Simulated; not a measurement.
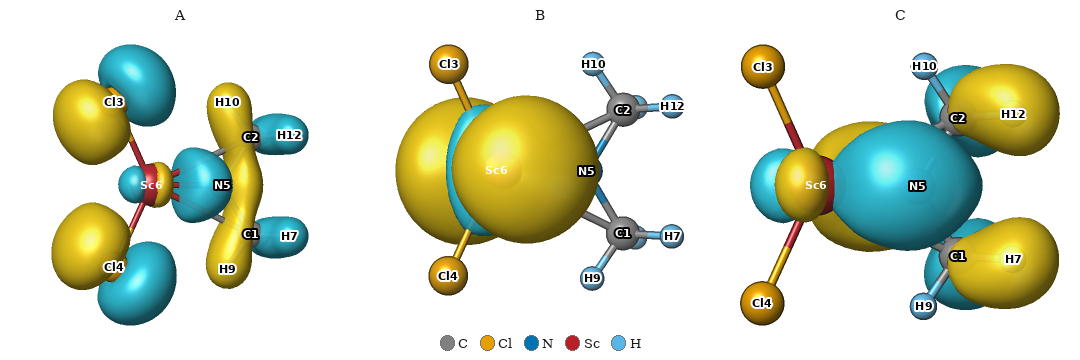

Figure. C2H6Cl2NSc. Three frontier orbitals at ±0.08 Å⁻³ᐟ² (yellow and cyan are the two phases), in no order.

Geometry: PBE0-D4/def2-SVP.

These are results of an electronic-structure code, isolated molecule in a Gaussian basis; Kohn-Sham density functional theory, functional PBE0, not measurements.

Input

```
crystal:
  periodic: [false, false, false]
  atoms:
    - {symbol: C, position_ang: [-0.649492, -0.844565, 1.146972]}
    - {symbol: C, position_ang: [1.160998, -0.635458, -0.444419]}
    - {symbol: Cl, position_ang: [0.207606, 2.504976, -2.418989]}
    - {symbol: Cl, position_ang: [-2.885697, 2.147149, 0.308747]}
    - {symbol: N, position_ang: [-0.079687, -0.092597, 0.054646]}
    - {symbol: Sc, position_ang: [-0.903963, 1.492766, -0.671177]}
    - {symbol: H, position_ang: [0.035315, -0.888156, 2.016480]}
    - {symbol: H, position_ang: [-0.870661, -1.889727, 0.854335]}
    - {symbol: H, position_ang: [-1.592222, -0.385537, 1.486272]}
    - {symbol: H, position_ang: [1.548416, -0.023009, -1.274672]}
    - {symbol: H, position_ang: [1.034699, -1.669816, -0.820004]}
    - {symbol: H, position_ang: [1.940454, -0.667846, 0.341910]}
basis:
  gaussian:
    orbitals: def2-SVPD
hamiltonian:
  xc: pbe0
output: {forces: true, orbitals: {seedname: orbitals}}
```

Run with:

```sh
dft run input.yaml --threads 2 --pin off --max-ram 6090MiB --events-out events.jsonl --progress --plain --runs-dir runs
```

Which picture is the HOMO−1, the HOMO and the LUMO?

Answer. A is the HOMO−1 (−8.86 eV). It lies mainly on Cl3 (about 30 %), Cl4 (about 30 %), N5 (about 15 %) and Sc6 (about 10 %); largely a combination of lone pairs on Cl3, Cl4 and N5. C is the HOMO (−7.08 eV). Its weight (Hirshfeld) is mainly on N5 (about 50 %), Sc6 (about 20 %), C1 (about 10 %) and C2 (about 10 %). B is the LUMO (−2.32 eV). By Hirshfeld shares it lies mainly on Sc6 (about 90 %).

What is the HOMO–LUMO gap?

Answer. 4.76 eV between the orbital energies.

Cost: the run behind this (12 atoms in its input) took 12 s of wall time on 2 threads of Arm Neoverse V2. The host was shared, so the time is rough. The program was a development build.
